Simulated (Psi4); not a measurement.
# wB97X-V/6-311+G(d,p) run of C2H2BF (SMILES C#CBF)

Aim: the energy change on altering one bond length of C2H2BF at wB97X-V/6-311+G**, from 2 runs. 

The results are computed with Psi4 1.11.

1 further run of the same task is left out (set aside as unsound or not needed).

**1. The molecule**

The species is C2H2BF (6 atoms), meant as a singlet with charge 0. As SMILES, `C#CBF`. The shape is that of a PBE0-D4/def2-TZVP optimisation.

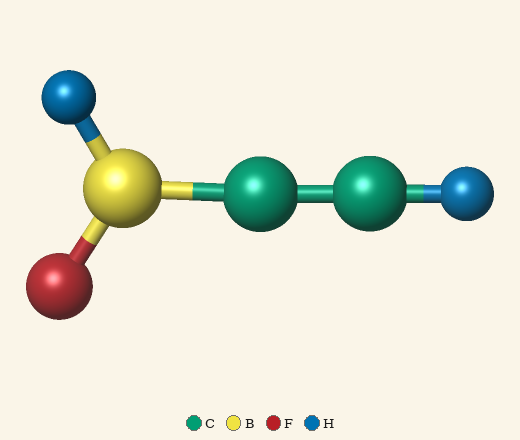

The structure, seen from a chosen angle (carbon teal, boron yellow, fluorine red, hydrogen blue).

**2. The energy at wB97X-V/6-311+G(d,p)**

job.inp

```
memory 1600 mb

molecule molecule1 {
  0 1
  C     -0.021100     0.988400    -1.258500
  C      0.000900     0.222400    -0.327200
  B      0.026000    -0.684600     0.891800
  F      0.064900    -1.994400     0.729000
  H     -0.040400     1.658500    -2.087600
  H      0.011700    -0.254300     2.006400
  symmetry c1
  no_reorient
  no_com
}

set basis 6-311+G**
set puream true
set e_convergence 1e-09
set d_convergence 1e-08
set scf_type pk
set dft_radial_points 99
set dft_spherical_points 590

energy('wb97x-v')
```

On the command line:

```console
psi4 job.inp job.out -n 1
```

job.out:

```text
[...]
  Running in c1 symmetry.
[...]
  Nuclear repulsion =   82.590252321099513
[...]
  Multiplicity = 1
[...]
  Nalpha       = 14
  Nbeta        = 14
[...]
    Number of basis functions: 100
[...]
   @RKS iter   1:  -201.96238560612650   -1.07888e+00   5.25817e-03 DIIS/ADIIS
[...]
   @RKS iter  12:  -202.08139350162722   -1.31877e-11   3.99323e-09 DIIS
[...]
    Orbital Energies [Eh]
    ---------------------
    Doubly Occupied:
       1A    -24.776641     2A    -10.297508     3A    -10.271946
       4A     -6.925247     5A     -1.356808     6A     -0.902470
       7A     -0.722022     8A     -0.668256     9A     -0.615100
      10A     -0.595696    11A     -0.583787    12A     -0.468607
      13A     -0.417597    14A     -0.406499
[...]
  @RKS Final Energy:  -202.08139350162722
   => Energetics <=
    Nuclear Repulsion Energy =             82.5902523210995128
    One-Electron Energy =                -439.0975391504059644
    Two-Electron Energy =                 172.6000155843624952
    DFT Exchange-Correlation Energy =     -18.2890192870368224
    Empirical Dispersion Energy =           0.0000000000000000
    VV10 Nonlocal Energy =                  0.1148970303535385
    Total Energy =                       -202.0813935016272183
[...]
 Multipole Moments:
 ------------------------------------------------------------------------------------
     Multipole            Electronic (a.u.)      Nuclear  (a.u.)        Total (a.u.)
 ------------------------------------------------------------------------------------
 L = 1.  Multiply by 2.5417464519 to convert [e a0] to [Debye]
 Dipole X            :         -1.0836407            1.0661835           -0.0174573
 Dipole Y            :         24.5979129          -24.0063248            0.5915880
 Dipole Z            :         -2.9460393            2.6921038           -0.2539355
 Magnitude           :                                                    0.6440221
[...]
```

Wall time 53 s (1 thread of AMD EPYC 9R45 (Zen 5), shared host); peak memory 0.79 GiB.

**3. The distorted shape at the same level**

input.inp

```
memory 1600 MB

molecule {
  0 1
  C     -0.026934     1.184851    -1.234082
  C     -0.004934     0.418851    -0.302782
  B      0.020166    -0.488149     0.916218
  F      0.064900    -1.994400     0.729000
  H     -0.046234     1.854951    -2.063182
  H      0.005866    -0.057849     2.030818
  units angstrom
  symmetry c1
  no_reorient
  no_com
}

set basis 6-311+G**
set puream true
set e_convergence 1e-09
set d_convergence 1e-08
set scf_type pk
set dft_radial_points 99
set dft_spherical_points 590

energy('wb97x-v')
```

On the command line:

```console
psi4 -n 1 input.inp input.out
```

input.out:

```text
[...]
  Running in c1 symmetry.
[...]
  Nuclear repulsion =   78.967942822997529
[...]
  Multiplicity = 1
[...]
  Nalpha       = 14
  Nbeta        = 14
[...]
    Number of basis functions: 100
[...]
   @RKS iter   1:  -201.94273709535562   -1.23510e+00   5.32920e-03 DIIS/ADIIS
[...]
   @RKS iter  12:  -202.06328452914209   -2.17142e-11   5.22068e-09 DIIS
[...]
    Orbital Energies [Eh]
    ---------------------
    Doubly Occupied:
       1A    -24.746263     2A    -10.310761     3A    -10.285051
       4A     -6.953035     5A     -1.286570     6A     -0.913974
       7A     -0.724869     8A     -0.658127     9A     -0.584535
      10A     -0.562640    11A     -0.530370    12A     -0.477937
      13A     -0.428532    14A     -0.416645
[...]
  @RKS Final Energy:  -202.06328452914209
   => Energetics <=
    Nuclear Repulsion Energy =             78.9679428229975287
    One-Electron Energy =                -432.1139224216526600
    Two-Electron Energy =                 169.1937262056376881
    DFT Exchange-Correlation Energy =     -18.2261785309386433
    Empirical Dispersion Energy =           0.0000000000000000
    VV10 Nonlocal Energy =                  0.1151473948139824
    Total Energy =                       -202.0632845291420949
[...]
 Multipole Moments:
 ------------------------------------------------------------------------------------
     Multipole            Electronic (a.u.)      Nuclear  (a.u.)        Total (a.u.)
 ------------------------------------------------------------------------------------
 L = 1.  Multiply by 2.5417464519 to convert [e a0] to [Debye]
 Dipole X            :         -0.8876217            0.8567149           -0.0309068
 Dipole Y            :         18.0007817          -16.9527917            1.0479900
 Dipole Z            :         -3.8646987            3.5688272           -0.2958715
 Magnitude           :                                                    1.0893935
[...]
```

It took 53 s on 1 thread of AMD EPYC 9R45 (Zen 5), shared host; peak memory 0.79 GiB.

**4. What came out**

At wB97X-V/6-311+G**:

```
                                                         quantity          value
                                        first shape: total energy  -202.08139 Eh
                                       first shape: dipole moment         1.64 D
                                         first shape: HOMO energy      -11.06 eV
                                         first shape: LUMO energy        0.25 eV
                                       first shape: HOMO–LUMO gap       11.31 eV
                                    distorted shape: total energy  -202.06328 Eh
                                   distorted shape: dipole moment         2.77 D
                                     distorted shape: HOMO energy      -11.34 eV
                                     distorted shape: LUMO energy       -0.29 eV
                                   distorted shape: HOMO–LUMO gap       11.04 eV
energy change with the B3–F4 bond stretched from 1.320 to 1.519 Å       0.493 eV
```

In words: With the B3–F4 bond stretched from 1.320 to 1.519 Å the energy rises by 0.49 eV (11.4 kcal/mol). The first shape isn't relaxed at this level, so the change isn't measured from a minimum.
